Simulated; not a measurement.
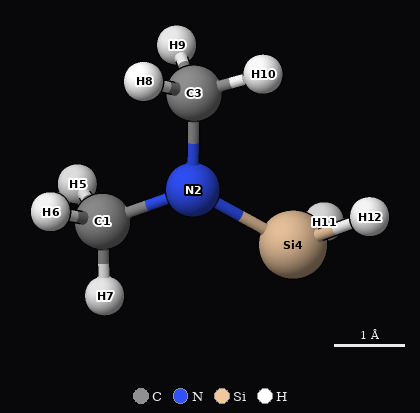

The structure as given in the input (ball-and-stick view, seen at a tilt; atoms are numbered from 1 in the order of the input). Bond lengths as drawn: C–H 1.09 to 1.10 Å, C–N 1.44 Å, H–Si 1.49 to 1.50 Å and N–Si 1.72 Å.

Geometry relaxation of C2H8NSi (part 1 of 2)

The run: geometry relaxation of C2H8NSi, multiplicity 2. Method and program: B3LYP/def2-SVP, UKS.

Figures and captions count atoms from 1; the log counts them from 0 in places.

## The input
```yaml
crystal:
  periodic: [false, false, false]
  atoms:
    - {symbol: C, position_ang: [-0.853400, 1.051500, -0.567400]}
    - {symbol: "N", position_ang: [-0.064300, 0.101400, 0.176900]}
    - {symbol: C, position_ang: [1.257300, 0.576800, 0.503700]}
    - {symbol: Si, position_ang: [-0.404400, -1.580400, 0.101900]}
    - {symbol: H, position_ang: [-0.416100, 1.292500, -1.548500]}
    - {symbol: H, position_ang: [-0.947500, 1.991500, -0.009400]}
    - {symbol: H, position_ang: [-1.860700, 0.663700, -0.735400]}
    - {symbol: H, position_ang: [1.197400, 1.509100, 1.079000]}
    - {symbol: H, position_ang: [1.870100, 0.778300, -0.388400]}
    - {symbol: H, position_ang: [1.787100, -0.156700, 1.115700]}
    - {symbol: H, position_ang: [0.068700, -2.275300, -1.137100]}
    - {symbol: H, position_ang: [0.265600, -2.234700, 1.256700]}
basis:
  gaussian:
    orbitals: def2-SVP
relax: {}
magnetization:
  spin_polarized: true
  initial_magnetization: 1
hamiltonian:
  xc: {name: B3LYP}
```

Run as:
```bash
dft run job.yaml --threads 1 --pin off --max-ram 3480MiB --events-out events.jsonl --progress --plain --runs-dir runs
```

## What the program printed
```
The last accepted step is kept in runs//last_step.txt (removed where the run ends without a failure and the disk answers)
Functional definition: B3LYP
  name "B3LYP"
  parameter a0 = 0.2
  parameter ax = 0.72
  parameter ac = 0.81
  exchange = (1 - a0 - ax)*slater_x + ax*b88_x + a0*exact_x
  correlation = (1 - ac)*vwn_rpa_c + ac*lyp_c
1106 factors; integrals over basis functions are off by at most 2.8e-4 eV
mean field evaluation 1: about -11558.7720 eV, gradient 3.9e1 eV
mean field evaluation 2: about -11538.6393 eV, gradient 7.1e1 eV
mean field evaluation 4: about -11566.0802 eV, gradient 3.6e0 eV
mean field evaluation 8: about -11566.1670 eV, gradient 6.2e-2 eV
mean field evaluation 16: about -11566.1670 eV, gradient 6.7e-5 eV
mean field -11566.16703411 eV, -425.0487986739 hartree, gradient 1.9e-5 eV, S^2 0.751348; 0 other end points of the search recorded, 0 dependent functions left out
the calculation of the forces begins
reference -11566.16728231 eV, -425.0488077951 hartree; 21, 20 occupied and 79, 80 virtual orbitals, 1106 factors
relax step   1: F+E_penalty+E_count = -11566.16703411 eV  Δ(F+E_penalty+E_count) = +0.000e0 eV  max|allowed force component| = 6.068e-1 eV/Å  Δτ_max = 0.0000 Å  (29 SCF iters, accepted)
these checks for a lower state are left out or cut short: starts, cluster_reference, orbital_swaps, neighbouring_geometries, increment
1106 factors; integrals over basis functions are off by at most 2.9e-4 eV
mean field -11566.21463250 eV, -425.0505478826 hartree, gradient 2.3e-5 eV, S^2 0.751426; 0 other end points of the search recorded, 0 dependent functions left out
[... from here on the field's lines of each further geometry are left out, up to the last ...]
relax step   2: F+E_penalty+E_count = -11566.21463250 eV  Δ(F+E_penalty+E_count) = -4.760e-2 eV  max|allowed force component| = 3.210e-1 eV/Å  Δτ_max = 0.0997 Å  (31 SCF iters, accepted)
relax step   3: F+E_penalty+E_count = -11566.25365753 eV  Δ(F+E_penalty+E_count) = -3.903e-2 eV  max|allowed force component| = 3.200e-1 eV/Å  Δτ_max = 0.1953 Å  (32 SCF iters, accepted)
relax step   4: F+E_penalty+E_count = -11566.28593059 eV  Δ(F+E_penalty+E_count) = -3.227e-2 eV  max|allowed force component| = 3.558e-1 eV/Å  Δτ_max = 0.1951 Å  (31 SCF iters, accepted)
relax step   5: F+E_penalty+E_count = -11566.31727331 eV  Δ(F+E_penalty+E_count) = -3.134e-2 eV  max|allowed force component| = 3.872e-1 eV/Å  Δτ_max = 0.1940 Å  (32 SCF iters, accepted)
relax step   6: F+E_penalty+E_count = -11566.35195397 eV  Δ(F+E_penalty+E_count) = -3.468e-2 eV  max|allowed force component| = 3.459e-1 eV/Å  Δτ_max = 0.2000 Å  (31 SCF iters, accepted)
relax step   7: F+E_penalty+E_count = -11566.37855821 eV  Δ(F+E_penalty+E_count) = -2.660e-2 eV  max|allowed force component| = 1.641e-1 eV/Å  Δτ_max = 0.2000 Å  (30 SCF iters, accepted)
relax step   8: F+E_penalty+E_count = -11566.40044950 eV  Δ(F+E_penalty+E_count) = -2.189e-2 eV  max|allowed force component| = 8.048e-2 eV/Å  Δτ_max = 0.2000 Å  (31 SCF iters, accepted)
relax step   9: F+E_penalty+E_count = -11566.40513999 eV  Δ(F+E_penalty+E_count) = -4.690e-3 eV  max|allowed force component| = 1.382e-1 eV/Å  Δτ_max = 0.1369 Å  (29 SCF iters, accepted)
relax step  10: F+E_penalty+E_count = -11566.40804657 eV  Δ(F+E_penalty+E_count) = -2.907e-3 eV  max|allowed force component| = 5.553e-2 eV/Å  Δτ_max = 0.0498 Å  (28 SCF iters, accepted)
relax step  11: F+E_penalty+E_count = -11566.40866134 eV  Δ(F+E_penalty+E_count) = -6.148e-4 eV  max|allowed force component| = 2.128e-2 eV/Å  Δτ_max = 0.0205 Å  (28 SCF iters, accepted)
relax step  12: F+E_penalty+E_count = -11566.40874006 eV  Δ(F+E_penalty+E_count) = -7.872e-5 eV  max|allowed force component| = 1.088e-2 eV/Å  Δτ_max = 0.0079 Å  (26 SCF iters, accepted)
the calculation of the forces begins
reference -11566.40899219 eV, -425.0576904693 hartree; 21, 20 occupied and 79, 80 virtual orbitals, 1106 factors
relax step  13: F+E_penalty+E_count = -11566.40874638 eV  Δ(F+E_penalty+E_count) = -6.325e-6 eV  max|allowed force component| = 2.622e-3 eV/Å  Δτ_max = 0.0012 Å  (22 SCF iters, accepted)
1106 factors; integrals over basis functions are off by at most 4.4e-4 eV
mean field evaluation 96: about -11566.4087 eV, gradient 2.2e-5 eV
```

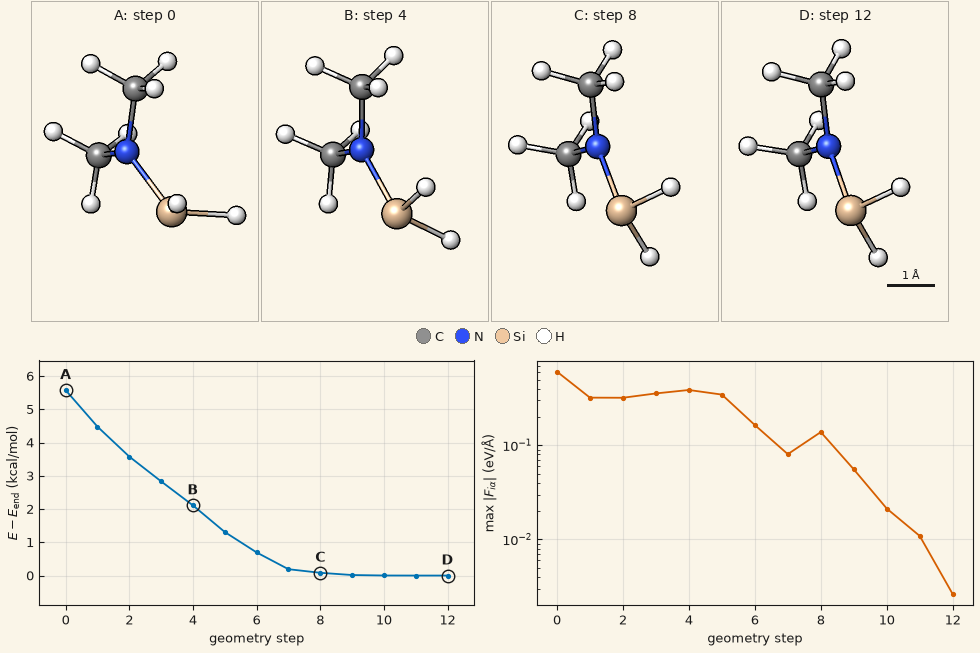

Frames of the relaxation (ball-and-stick view, seen at a tilt) above the curves, on which the letters mark them (the first geometry is step 0 here and step 1 in the log).

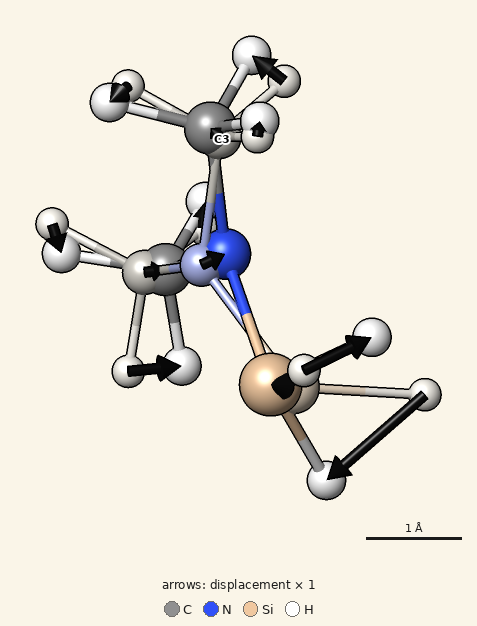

Start (faint) and end (solid) with the displacements as black arrows, at true length (ball-and-stick view, seen at a tilt). The two geometries are laid on each other by the best rigid fit. Over 12 geometry steps the energy falls by 5.57 kcal/mol. Largest force component: 0.61 eV/Å at the start, 0.0026 eV/Å at the end. H11 moves most after the best rigid fit: 1.38 Å. Largest moves by element: H 1.38 Å, Si 0.39 Å, N 0.28 Å, C 0.23 Å. Distances before and after: N2–Si4 1.717 → 1.754 Å, Si4–H12 1.487 → 1.503 Å, C1–H7 1.092 → 1.100 Å, C1–N2 1.442 → 1.450 Å. Among the angles that change: N2–Si4–H11 115.3° → 106.3°, H11–Si4–H12 107.2° → 109.8°, N2–C1–H5 112.8° → 110.6°. (Atoms are counted from 1 in the order of the input.)

```
mean field -11566.40874638 eV, -425.0576814361 hartree, gradient 2.2e-5 eV, S^2 0.752568; 1 other end points of the search recorded, 0 dependent functions left out
the calculation of the forces begins
reference -11566.40899219 eV, -425.0576904693 hartree; 21, 20 occupied and 79, 80 virtual orbitals, 1106 factors
Total energy: -11566.40899219 eV, -425.0576904693 hartree
Atom 0 at    -0.720348     0.941040    -0.739876 Å, force    -0.000976    -0.000745    -0.000421 eV/Å
Atom 1 at     0.138612     0.033370    -0.005120 Å, force     0.000695     0.002622    -0.000401 eV/Å
Atom 2 at     1.279352     0.674502     0.618744 Å, force     0.000245    -0.001204     0.000408 eV/Å
Atom 3 at    -0.399797    -1.566230     0.473537 Å, force    -0.000446    -0.000822     0.000735 eV/Å
Atom 4 at    -0.153989     1.448849    -1.544000 Å, force     0.000179     0.000229     0.000396 eV/Å
Atom 5 at    -1.152769     1.732174    -0.094141 Å, force     0.000246    -0.000038    -0.000028 eV/Å
Atom 6 at    -1.552325     0.395780    -1.210197 Å, force     0.000466    -0.000072     0.000316 eV/Å
Atom 7 at     0.981002     1.447102     1.356262 Å, force    -0.000171     0.000048    -0.000259 eV/Å
Atom 8 at     1.909540     1.174563    -0.141526 Å, force     0.000097     0.000153    -0.000154 eV/Å
Atom 9 at     1.906408    -0.065327     1.138518 Å, force    -0.000449     0.000105    -0.000339 eV/Å
Atom 10 at    -1.179102    -2.114052    -0.688727 Å, force    -0.000021    -0.000172    -0.000293 eV/Å
Atom 11 at     0.843216    -2.384071     0.684226 Å, force     0.000133    -0.000104     0.000041 eV/Å
Dipole moment:     0.077777     0.322128    -0.051294 e Å
```

## Trajectory as extended XYZ (Å, eV, eV/Å), 13 frames, from step=1 to step=13
```
12
Properties=species:S:1:pos:R:3:forces:R:3 step=1 energy=-11566.16703
C    -0.8534    1.0515   -0.5674   -0.0152  -0.0175   0.0082
N    -0.0643    0.1014    0.1769    0.0591   0.2279  -0.1668
C     1.2573    0.5768    0.5037   -0.0359   0.0691   0.2503
Si   -0.4044   -1.5804    0.1019   -0.2453  -0.6068   0.1315
H    -0.4161    1.2925   -1.5485    0.1161   0.1106  -0.2792
H    -0.9475    1.9915   -0.0094   -0.0584   0.2923   0.1258
H    -1.8607    0.6637   -0.7354   -0.2902  -0.0738  -0.0644
H     1.1974    1.5091    1.0790    0.0513   0.2965   0.1707
H     1.8701    0.7783   -0.3884    0.1697   0.0406  -0.2525
H     1.7871   -0.1567    1.1157    0.1864  -0.1733   0.1651
H     0.0687   -2.2753   -1.1371   -0.0606  -0.0884  -0.2300
H     0.2656   -2.2347    1.2567    0.1231  -0.0772   0.1414
12
Properties=species:S:1:pos:R:3:forces:R:3 step=2 energy=-11566.21463
C    -0.8535    1.0517   -0.5810    0.0190  -0.0042  -0.0158
N    -0.0462    0.0935    0.1472    0.1369   0.1628  -0.0663
C     1.2660    0.5878    0.5202   -0.0163   0.0565   0.0648
Si   -0.4011   -1.6005    0.1147   -0.1930  -0.3210   0.0489
H    -0.4249    1.3165   -1.5677    0.0390   0.0263  -0.0629
H    -0.9545    1.9904   -0.0082   -0.0166   0.0692   0.0426
H    -1.8662    0.6593   -0.7477   -0.0640  -0.0382  -0.0290
H     1.1905    1.5314    1.0888   -0.0182   0.0689   0.0481
H     1.9040    0.7870   -0.3638    0.0498   0.0226  -0.0422
H     1.7943   -0.1405    1.1508    0.0221  -0.0506   0.0443
H    -0.0214   -2.3093   -1.1629   -0.0660  -0.0012   0.0033
H     0.3129   -2.2495    1.2575    0.1073   0.0088  -0.0357
12
Properties=species:S:1:pos:R:3:forces:R:3 step=3 energy=-11566.25366
C    -0.8430    1.0502   -0.6086    0.0133   0.0219  -0.0038
N    -0.0281    0.0848    0.1120    0.1895   0.0122  -0.0282
C     1.2665    0.5975    0.5496   -0.0349   0.0201  -0.0382
Si   -0.4336   -1.6161    0.1608    0.3200  -0.1529   0.0917
H    -0.4091    1.3399   -1.5926   -0.0183  -0.0560   0.1231
H    -0.9604    1.9838   -0.0187    0.0055  -0.1046  -0.0539
H    -1.8557    0.6489   -0.7891    0.1098   0.0123  -0.0111
H     1.1594    1.5486    1.1128   -0.0405  -0.1147  -0.0624
H     1.9450    0.7995   -0.3120   -0.1067  -0.0091   0.1321
H     1.7791   -0.1273    1.2062   -0.1044   0.0602  -0.0821
H    -0.2131   -2.3464   -1.1620   -0.1464   0.1489   0.2058
H     0.4930   -2.2457    1.1894   -0.1869   0.1615  -0.2730
```

The run behind this (12 atoms in its input) took 95 s of wall time on one thread of Arm Neoverse V1. The host was shared with other jobs. The program was a development build.
